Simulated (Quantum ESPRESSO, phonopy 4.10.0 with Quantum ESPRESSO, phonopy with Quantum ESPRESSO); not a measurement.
# WSe2, 2 layers: zone-centre modes from displaced atoms

Is this structure of WSe2, 2 layers stable at the zone centre?

Method: DFT LDA, plane waves, GBRV ultrasoft pseudopotentials (first level), in Quantum ESPRESSO 7.5.

### Step 1. The structure

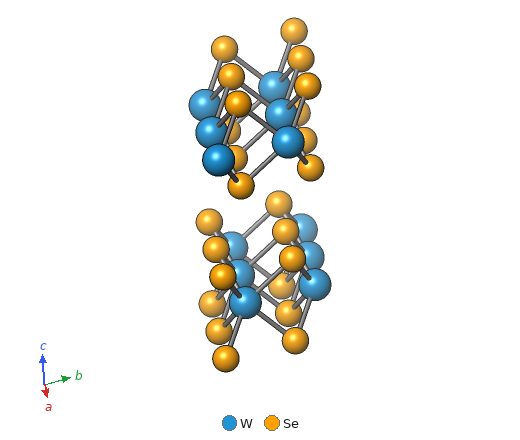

The starting structure, seen slightly off an axis (tungsten blue, selenium orange). 3×2×1 cells are drawn.

The cell holds 6 atoms: 2 W and 4 Se. Its edges and angles: a = 3.280 Å, b = 3.280 Å, c = 24.840 Å, α = 90.0°, β = 90.0°, γ = 120.0°. Vacuum lies along c.

Coordinates:

```cif
data_structure
_symmetry_space_group_name_H-M 'P 1'
_symmetry_Int_Tables_number 1
_cell_length_a 3.2800
_cell_length_b 3.2800
_cell_length_c 24.8400
_cell_angle_alpha 90.000
_cell_angle_beta 90.000
_cell_angle_gamma 120.000
_cell_volume 231.44
loop_
_atom_site_label
_atom_site_type_symbol
_atom_site_fract_x
_atom_site_fract_y
_atom_site_fract_z
_atom_site_occupancy
W1 W 0.33333 0.66667 0.36957 1
W2 W 0.66667 0.33333 0.63043 1
Se3 Se 0.66667 0.33333 0.43720 1
Se4 Se 0.66667 0.33333 0.30193 1
Se5 Se 0.33333 0.66667 0.69807 1
Se6 Se 0.33333 0.66667 0.56280 1
```

### Step 2. Relaxing the cell, Quantum ESPRESSO LDA

A level has its own equilibrium cell, which is sought here; levels that aren't relaxed below take the first one's cell. Plane waves with GBRV ultrasoft potentials: the basis doesn't move with the atoms and converges with the cutoff.

Input file relax.py:

```python
import os
import numpy as np
from ase.io import read, write
from ase.calculators.espresso import Espresso, EspressoProfile
from ase.constraints import FixSymmetry
from ase.optimize import BFGS
from ase.filters import FrechetCellFilter

def calculator(label):
    return Espresso(profile=EspressoProfile(command='mpirun -n 4 pw.x -nk 4', pseudo_dir=os.path.abspath('pseudo')), directory=label,
                    pseudopotentials={'W': 'W.upf', 'Se': 'Se.upf'}, kpts=(9, 9, 1),
                    input_data=dict(ecutwfc=54.0, ecutrho=324.0, occupations='smearing', smearing='gaussian', degauss=0.002, conv_thr=1e-10,
                                    mixing_beta=0.7, electron_maxstep=200, tprnfor=True, tstress=True))

atoms = read('POSCAR')
atoms.set_constraint(FixSymmetry(atoms, symprec=1e-3))
atoms.calc = calculator('relax')
opt = BFGS(FrechetCellFilter(atoms, mask=[1, 1, 0, 0, 0, 1]), trajectory='relax.traj')
if not opt.run(fmax=0.002, steps=80):
    raise RuntimeError('relaxation not converged')
print('cell', atoms.cell.cellpar().round(4), 'volume per atom', round(atoms.get_volume() / len(atoms), 4))
```

Input file POSCAR:

```
W  Se
 1.0000000000000000
     1.6399999999999999   -2.8405633244129582    0.0000000000000000
     1.6399999999999999    2.8405633244129582    0.0000000000000000
     0.0000000000000000    0.0000000000000000   24.8399999999999999
 W   Se 
   2   4
Direct
  0.3333333333333333  0.6666666666666666  0.3695652173913043
  0.6666666666666666  0.3333333333333333  0.6304347826086957
  0.6666666666666666  0.3333333333333333  0.4371980676328502
  0.6666666666666666  0.3333333333333333  0.3019323671497585
  0.3333333333333333  0.6666666666666666  0.6980676328502415
  0.3333333333333333  0.6666666666666666  0.5628019323671498
```

Started as:

```sh
$ python relax.py
```

Log:

```text
[banners, grids, parts of the stress and lines that vanish by symmetry left out]
[clock times left out]
Step          Energy          fmax
BFGS:    0    -6686.911376        0.454561
BFGS:    1    -6686.924582        0.373287
BFGS:    2    -6686.940975        0.120189
BFGS:    3    -6686.941766        0.113690
[...]
BFGS:   13    -6686.947689        0.025044
BFGS:   14    -6686.947681        0.001651
cell [  3.2492   3.2492  24.84    90.      90.     120.    ] volume per atom 37.8506
```

It took 13 min on 4 MPI ranks of Arm Neoverse V1, shared host.

Relaxation path:

| step | energy less that of the first step (eV) | largest force (eV/Å) | volume (Å³) |
| --- | --- | --- | --- |
| 1 | 0.0000 | 0.4426 | 231.44 |
| 2 | -0.0132 | 0.3025 | 230.94 |
| 3 | -0.0296 | 0.0903 | 229.32 |
| 4 | -0.0304 | 0.0808 | 229.16 |
| 5 | -0.0345 | 0.0938 | 227.43 |
| 6 | -0.0349 | 0.0526 | 227.08 |
| 7 | -0.0350 | 0.0146 | 226.90 |
| 8 | -0.0351 | 0.0135 | 226.91 |
| 9 | -0.0351 | 0.0315 | 226.96 |
| 10 | -0.0352 | 0.0505 | 227.02 |
| 11 | -0.0355 | 0.0792 | 227.12 |
| 12 | -0.0358 | 0.0933 | 227.22 |
| 13 | -0.0361 | 0.0708 | 227.24 |
| 14 | -0.0363 | 0.0250 | 227.17 |
| 15 | -0.0363 | 0.0017 | 227.10 |

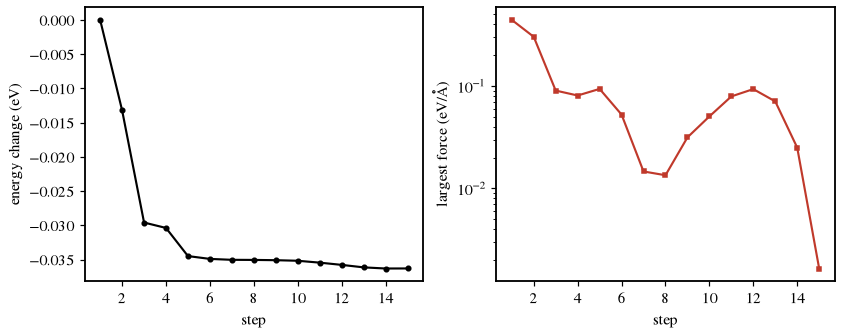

Energy and largest force along the relaxation.

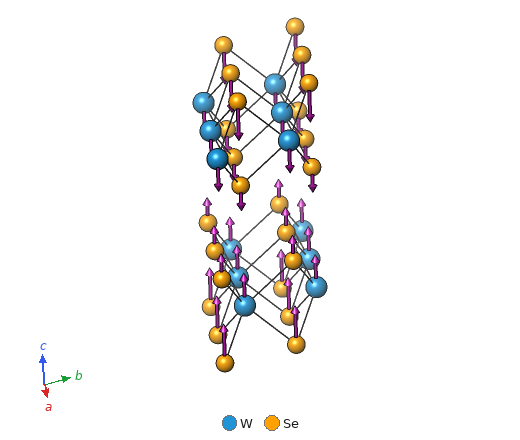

Displacements in the relaxation, exaggerated, measured against the changing cell; the longest in the cell stands for 0.06 Å. 3×2×1 cells are drawn.

| cell as run | before | after | change |
| --- | --- | --- | --- |
| a (Å) | 3.280 | 3.249 | -0.9 % |
| b (Å) | 3.280 | 3.249 | -0.9 % |

The atoms that moved most (Å, along periodic axes as changes of fractional coordinates times the final cell, across vacuum about the mean position):

| atom | dx | dy | dz | length |
| --- | --- | --- | --- | --- |
| Se4 | 0.000 | 0.000 | 0.055 | 0.055 |
| Se5 | 0.000 | 0.000 | -0.055 | 0.055 |
| W1 | 0.000 | 0.000 | 0.042 | 0.042 |
| W2 | 0.000 | 0.000 | -0.042 | 0.042 |
| Se6 | 0.000 | 0.000 | -0.032 | 0.032 |
| Se3 | 0.000 | 0.000 | 0.032 | 0.032 |

Final coordinates:

```
CELL_PARAMETERS angstrom
1.62458 -2.81385 0.00000
1.62458 2.81385 0.00000
0.00000 0.00000 24.84000
ATOMIC_POSITIONS crystal
W 0.33333 0.66667 0.37124
W 0.66667 0.33333 0.62876
Se 0.66667 0.33333 0.43848
Se 0.66667 0.33333 0.30415
Se 0.33333 0.66667 0.69585
Se 0.33333 0.66667 0.56152
```

Worked out from the results:

| Item | Value |
| --- | --- |
| area per atom | 1.524 Å² |

The cutoff is raised for this step, since the stress converges more slowly than the forces and a low one would shrink the cell.

### Step 3. Forces on displaced atoms, Quantum ESPRESSO LDA (own cell)

At the zone centre all cells move alike, so single atoms of the unit cell are moved, by 0.02 Å along the few directions that symmetry leaves unlike. In this tall cell the chosen directions point almost along c, so the in-plane shifts are only some thousandths of an Å and the in-plane and shear modes carry more noise.

Input file forces.py:

```python
import os
import numpy as np
from ase.io import read, write
from ase.calculators.espresso import Espresso, EspressoProfile
from glob import glob

def calculator(label):
    return Espresso(profile=EspressoProfile(command='mpirun -n 4 pw.x -nk 4', pseudo_dir=os.path.abspath('pseudo')), directory=label,
                    pseudopotentials={'W': 'W.upf', 'Se': 'Se.upf'}, kpts=(9, 9, 1),
                    input_data=dict(ecutwfc=40.0, ecutrho=240.0, occupations='smearing', smearing='gaussian', degauss=0.002, conv_thr=1e-10,
                                    mixing_beta=0.7, electron_maxstep=200, tprnfor=True, tstress=False))

forces = []
for name in sorted(glob('POSCAR-*')):
    atoms = read(name, format='vasp')
    atoms.calc = calculator(name.replace('POSCAR', 'disp'))
    forces.append(atoms.get_forces())
    print(name, 'energy', round(atoms.get_potential_energy(), 6), 'eV  largest force', round(float(abs(forces[-1]).max()), 5), 'eV/A', flush=True)
np.save('forces.npy', np.array(forces))
```

Input file POSCAR:

```
W  Se
 1.0000000000000000
     1.6245792244451258   -2.8138537576598002    0.0000000000000000
     1.6245792244451258    2.8138537576598002    0.0000000000000000
     0.0000000000000000    0.0000000000000000   24.8399999999999963
 W   Se 
   2   4
Direct
  0.3333333333333334  0.6666666666666667  0.3712394000000000
  0.6666666666666666  0.3333333333333334  0.6287606000000000
  0.6666666666666666  0.3333333333333334  0.4384804000000000
  0.6666666666666666  0.3333333333333334  0.3041537000000000
  0.3333333333333334  0.6666666666666667  0.6958463000000000
  0.3333333333333334  0.6666666666666667  0.5615196000000000
```

Input file displace.py:

```python
import phonopy
from phonopy.interface.calculator import read_crystal_structure, write_supercells_with_displacements

cell, info = read_crystal_structure('POSCAR', interface_mode='vasp')
ph = phonopy.Phonopy(cell, supercell_matrix=[1, 1, 1], primitive_matrix='P')
ph.generate_displacements(distance=0.02)
write_supercells_with_displacements('vasp', ph.supercell, ph.supercells_with_displacements)
ph.save('phonopy_disp.yaml')
print(len(ph.supercells_with_displacements), 'displaced supercells of', len(ph.supercell), 'atoms')
```

Started as:

```sh
$ python displace.py
$ python forces.py
```

Log:

```text
POSCAR-001 energy -6686.78282 eV  largest force 0.6001 eV/A
POSCAR-002 energy -6686.782755 eV  largest force 0.60491 eV/A
POSCAR-003 energy -6686.785651 eV  largest force 0.32119 eV/A
POSCAR-004 energy -6686.785338 eV  largest force 0.34502 eV/A
POSCAR-005 energy -6686.785342 eV  largest force 0.3489 eV/A
POSCAR-006 energy -6686.785713 eV  largest force 0.32016 eV/A
```

It took 8.5 min on 4 MPI ranks; 34 min of CPU time.

The largest force components lie between 0.32 and 0.60 eV/Å. The forces are taken at 40 Ry, well under the cutoff of the relaxation, so they carry a larger basis error.

### Step 4. Force constants by phonopy, Quantum ESPRESSO LDA (own cell)

Forces over shifts give the constants, symmetry fills in the rest, and the drift of the forces is removed so that the acoustic modes vanish at Γ.

Input file phonons.py:

```python
import numpy as np
import phonopy

ph = phonopy.load('phonopy_disp.yaml', produce_fc=False, is_nac=False)
f = np.load('forces.npy')
ph.forces = f - f.mean(axis=1, keepdims=True)
ph.produce_force_constants()
ph.symmetrize_force_constants()
ph.run_qpoints([[0, 0, 0]])
print('THz', np.round(ph.qpoints.frequencies[0], 3))
ph.set_irreps([0, 0, 0], degeneracy_tolerance=0.05)
ph.show_irreps()
```

Started as:

```sh
$ python phonons.py
```

Log:

```text
THz [-0.     0.     0.     0.54   0.54   0.832  5.265  5.265  5.292  5.292
  7.486  7.486  7.489  7.489  7.524  7.567  9.336  9.353]

-------------------------------
  Irreducible representations
-------------------------------
q-point: [0. 0. 0.]
Point group: -3m
Point group at q-point: -3m

Original rotation matrices:

     1         2         3         4         5         6
 --------  --------  --------  --------  --------  --------
  1  0  0  -1  0  0   0 -1  0   0  1  0  -1  1  0   1 -1  0
  0  1  0   0 -1  0   1 -1  0  -1  1  0  -1  0  0   1  0  0
  0  0  1   0  0 -1   0  0  1   0  0 -1   0  0  1   0  0 -1

     7         8         9        10        11        12
 --------  --------  --------  --------  --------  --------
  0  1  0   0 -1  0   1 -1  0  -1  1  0  -1  0  0   1  0  0
  1  0  0  -1  0  0   0 -1  0   0  1  0  -1  1  0   1 -1  0
  0  0 -1   0  0  1   0  0 -1   0  0  1   0  0 -1   0  0  1

Transformation matrix:

 1.000  0.000  0.000
 0.000  1.000  0.000
 0.000  0.000  1.000

Rotation matrices after transformation matrix:

     E         i        C3        S6        C3        S6
 --------  --------  --------  --------  --------  --------
  1  0  0  -1  0  0   0 -1  0   0  1  0  -1  1  0   1 -1  0
  0  1  0   0 -1  0   1 -1  0  -1  1  0  -1  0  0   1  0  0
  0  0  1   0  0 -1   0  0  1   0  0 -1   0  0  1   0  0 -1

    C2'       sgd       C2'       sgd       C2'       sgd
 --------  --------  --------  --------  --------  --------
  0  1  0   0 -1  0   1 -1  0  -1  1  0  -1  0  0   1  0  0
  1  0  0  -1  0  0   0 -1  0   0  1  0  -1  1  0   1 -1  0
  0  0 -1   0  0  1   0  0 -1   0  0  1   0  0 -1   0  0  1

Character table:

  1 (  -0.000): Not found. Try adjusting tolerance value in IRREPS.
    ( 3,   0.0) ( 3, 180.0) ( 0,   0.0) ( 0,   0.0) ( 0,   0.0) ( 0,   0.0)
    ( 1, 180.0) ( 1,   0.0) ( 1, 180.0) ( 1,   0.0) ( 1, 180.0) ( 1,   0.0)

  4 (   0.540): Eg
    ( 2,   0.0) ( 2,   0.0) ( 1, 180.0) ( 1, 180.0) ( 1, 180.0) ( 1, 180.0)
    ( 0,   0.0) ( 0,   0.0) ( 0,   0.0) ( 0,   0.0) ( 0,   0.0) ( 0,   0.0)

  6 (   0.832): A1g
    ( 1,   0.0) ( 1,   0.0) ( 1,   0.0) ( 1,   0.0) ( 1,   0.0) ( 1,   0.0)
    ( 1,   0.0) ( 1,   0.0) ( 1,   0.0) ( 1,   0.0) ( 1,   0.0) ( 1,   0.0)

  7 (   5.265): Not found. Try adjusting tolerance value in IRREPS.
    ( 4,   0.0) ( 0,   0.0) ( 2, 180.0) ( 0,   0.0) ( 2, 180.0) ( 0,   0.0)
    ( 0,   0.0) ( 0,   0.0) ( 0,   0.0) ( 0,   0.0) ( 0,   0.0) ( 0,   0.0)

 11 (   7.486): Not found. Try adjusting tolerance value in IRREPS.
    ( 6,   0.0) ( 0,   0.0) ( 0,   0.0) ( 0,   0.0) ( 0,   0.0) ( 0,   0.0)
    ( 0,   0.0) ( 2,   0.0) ( 0,   0.0) ( 2,   0.0) ( 0,   0.0) ( 2,   0.0)

 17 (   9.336): Not found. Try adjusting tolerance value in IRREPS.
    ( 2,   0.0) ( 0,   0.0) ( 2,   0.0) ( 0,   0.0) ( 2,   0.0) ( 0,   0.0)
    ( 0,   0.0) ( 2,   0.0) ( 0,   0.0) ( 2,   0.0) ( 0,   0.0) ( 2,   0.0)
```

Worked out from the results:

```
highest optical zone-centre mode (no LO-TO term) : 312.0 cm⁻¹
lowest optical zone-centre mode                  : 18.01 cm⁻¹
```

No LO-TO term; unit eigenvectors of the mass-weighted matrix. The modes at Γ (shares of kinetic energy by element, %):

| mode | frequency (cm⁻¹) | W % | Se % |
| --- | --- | --- | --- |
| 1 | 0.0 | 54 | 46 |
| 2 | 0.0 | 54 | 46 |
| 3 | 0.0 | 54 | 46 |
| 4 | 18.0 | 54 | 46 |
| 5 | 18.0 | 54 | 46 |
| 6 | 27.7 | 54 | 46 |
| 7 | 175.6 | 0 | 100 |
| 8 | 175.6 | 0 | 100 |
| 9 | 176.5 | 0 | 100 |
| 10 | 176.5 | 0 | 100 |
| 11 | 249.7 | 46 | 54 |
| 12 | 249.7 | 46 | 54 |
| 13 | 249.8 | 46 | 54 |
| 14 | 249.8 | 46 | 54 |
| 15 | 251.0 | 0 | 100 |
| 16 | 252.4 | 0 | 100 |
| 17 | 311.4 | 46 | 54 |
| 18 | 312.0 | 46 | 54 |

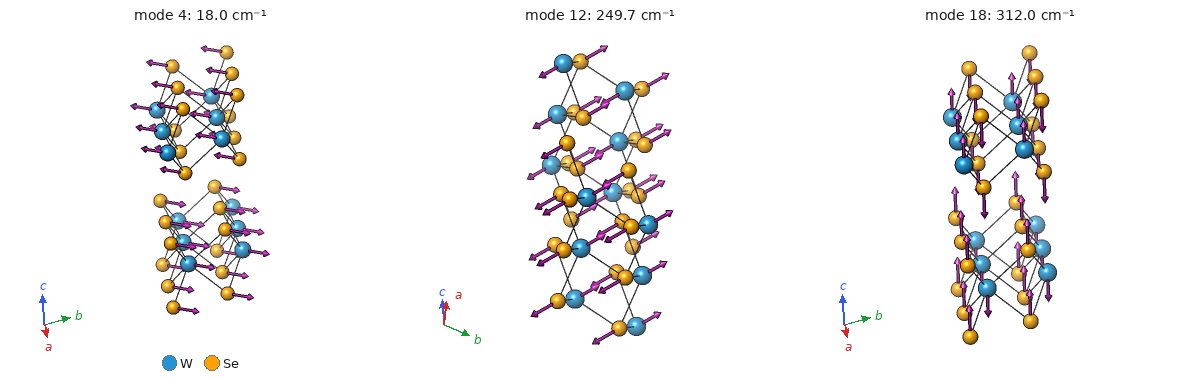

Displacement patterns of modes 4, 12 and 18 at Γ; arrows are exaggerated. 3×2×1 cells are drawn.

The lowest optical mode at Γ lies at 18 cm⁻¹. The 3 lowest optical modes, in which whole layers slide or breathe, lie at 18 and 28 cm⁻¹.

### Step 5. The level's own cell, Quantum ESPRESSO PBEsol

A level has its own equilibrium cell, which is sought here; levels that aren't relaxed below take the first one's cell. Plane waves with GBRV ultrasoft potentials: the basis doesn't move with the atoms and converges with the cutoff.

The potential files change with the level, under the same file names as before.

This step: DFT PBEsol, plane waves, GBRV ultrasoft pseudopotentials (Quantum ESPRESSO 7.5).

relax.py is that of step 2.

POSCAR is that of step 3.

Started as:

```sh
$ python relax.py
```

Log:

```text
[banners, grids, parts of the stress and lines that vanish by symmetry left out]
[clock times left out]
Step          Energy          fmax
BFGS:    0    -6688.078854        0.318371
BFGS:    1    -6688.084547        0.260171
BFGS:    2    -6688.091949        0.096139
BFGS:    3    -6688.092525        0.089226
[...]
BFGS:   14    -6688.101569        0.007923
BFGS:   15    -6688.101579        0.001368
cell [  3.2705   3.2705  24.84    90.      90.     120.    ] volume per atom 38.3504
```

Run time: 14 min. Hardware: 4 MPI ranks; 57 min of CPU time.

The steps of the relaxation:

| step | energy less that of the first step (eV) | largest force (eV/Å) | volume (Å³) |
| --- | --- | --- | --- |
| 1 | 0.0000 | 0.2867 | 227.10 |
| 2 | -0.0057 | 0.1941 | 227.45 |
| 3 | -0.0131 | 0.0760 | 228.54 |
| 4 | -0.0137 | 0.0892 | 228.75 |
| 5 | -0.0166 | 0.1069 | 230.08 |
| 6 | -0.0173 | 0.0672 | 230.54 |
| 7 | -0.0175 | 0.0286 | 230.64 |
| 8 | -0.0176 | 0.0322 | 230.61 |
| 9 | -0.0178 | 0.0449 | 230.53 |
| 10 | -0.0181 | 0.0739 | 230.41 |
| 11 | -0.0189 | 0.1120 | 230.21 |
| 12 | -0.0203 | 0.1319 | 230.00 |
| 13 | -0.0219 | 0.1011 | 229.90 |
| 14 | -0.0226 | 0.0360 | 230.00 |
| 15 | -0.0227 | 0.0079 | 230.08 |
| 16 | -0.0227 | 0.0014 | 230.10 |

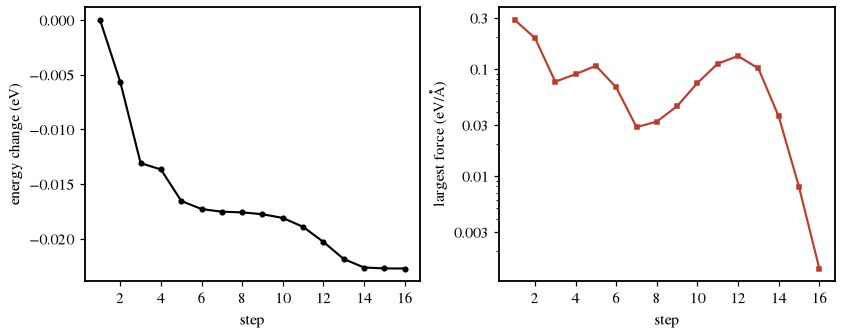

Energy and largest force along the relaxation.

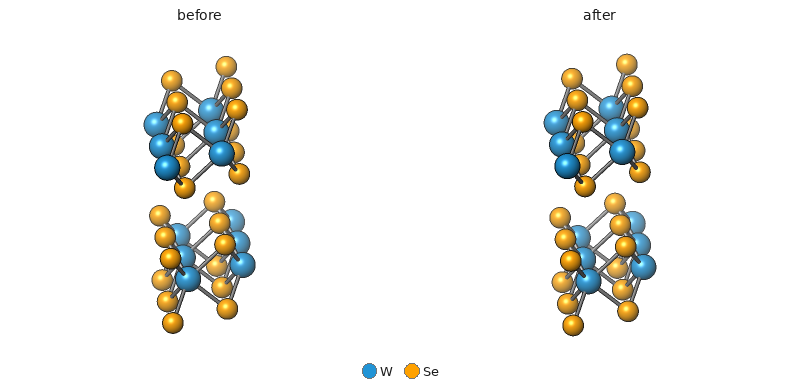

The structure before and after the relaxation, drawn at the same scale.

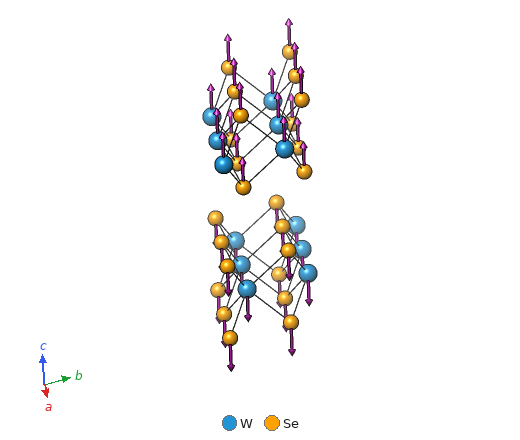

Displacements in the relaxation, exaggerated, measured against the changing cell; the longest in the cell stands for 0.11 Å. 3×2×1 cells are drawn.

| cell as run | before | after | change |
| --- | --- | --- | --- |
| a (Å) | 3.249 | 3.271 | +0.7 % |
| b (Å) | 3.249 | 3.271 | +0.7 % |

The atoms that moved most (Å, along periodic axes as changes of fractional coordinates times the final cell, across vacuum about the mean position):

| atom | dx | dy | dz | length |
| --- | --- | --- | --- | --- |
| Se4 | 0.000 | 0.000 | -0.110 | 0.110 |
| Se5 | 0.000 | 0.000 | 0.110 | 0.110 |
| W2 | 0.000 | 0.000 | 0.102 | 0.102 |
| W1 | 0.000 | 0.000 | -0.102 | 0.102 |
| Se3 | 0.000 | 0.000 | -0.096 | 0.096 |
| Se6 | 0.000 | 0.000 | 0.096 | 0.096 |

The relaxed structure:

```cif
data_structure
_symmetry_space_group_name_H-M 'P 1'
_symmetry_Int_Tables_number 1
_cell_length_a 3.2705
_cell_length_b 3.2705
_cell_length_c 24.8400
_cell_angle_alpha 90.000
_cell_angle_beta 90.000
_cell_angle_gamma 120.000
_cell_volume 230.10
loop_
_atom_site_label
_atom_site_type_symbol
_atom_site_fract_x
_atom_site_fract_y
_atom_site_fract_z
_atom_site_occupancy
W1 W 0.33333 0.66667 0.36712 1
W2 W 0.66667 0.33333 0.63288 1
Se3 Se 0.66667 0.33333 0.43460 1
Se4 Se 0.66667 0.33333 0.29973 1
Se5 Se 0.33333 0.66667 0.70027 1
Se6 Se 0.33333 0.66667 0.56540 1
```

Numbers from this step:

| Item | Value |
| --- | --- |
| area per atom | 1.544 Å² |

The cutoff is raised for this step, since the stress converges more slowly than the forces and a low one would shrink the cell.

### Step 6. Displaced cells, Quantum ESPRESSO PBEsol (own cell)

In this tall cell the chosen directions point almost along c, so the in-plane shifts are only some thousandths of an Å and the in-plane and shear modes carry more noise.

forces.py is that of step 3.

Input file POSCAR:

```
W  Se
 1.0000000000000000
     1.6352707683225796   -2.8323720548669029    0.0000000000000000
     1.6352707683225796    2.8323720548669029    0.0000000000000000
     0.0000000000000000    0.0000000000000000   24.8399999999999963
 W   Se 
   2   4
Direct
  0.3333333333333332  0.6666666666666665  0.3671163000000000
  0.6666666666666666  0.3333333333333333  0.6328837000000000
  0.6666666666666666  0.3333333333333333  0.4345968000000000
  0.6666666666666666  0.3333333333333333  0.2997285000000000
  0.3333333333333332  0.6666666666666665  0.7002714999999999
  0.3333333333333332  0.6666666666666665  0.5654032000000000
```

displace.py is that of step 3.

Started as:

```sh
$ python displace.py
$ python forces.py
```

Log:

```text
POSCAR-001 energy -6687.941735 eV  largest force 0.58897 eV/A
POSCAR-002 energy -6687.941744 eV  largest force 0.58858 eV/A
POSCAR-003 energy -6687.94458 eV  largest force 0.30968 eV/A
POSCAR-004 energy -6687.944217 eV  largest force 0.33809 eV/A
POSCAR-005 energy -6687.944217 eV  largest force 0.33911 eV/A
POSCAR-006 energy -6687.944535 eV  largest force 0.31302 eV/A
```

Elapsed: 8.7 min, on 4 MPI ranks; 35 min of CPU time.

The largest force components lie between 0.31 and 0.59 eV/Å. The forces are taken at 40 Ry, well under the cutoff of the relaxation, so they carry a larger basis error.

[end of part 1 of 2]

[Host names and launcher messages were left out of these logs when they were recorded.]

[Logs are printed without paths, hosts, clocks, repeated set-up lines and the standing remarks that a program may print on its own settings, such as how far it seeks lower states.]

[Hosts, paths, dates, database ids (printed as entryN), source tags and the programs' standing remarks are cut or masked in the printed files.]
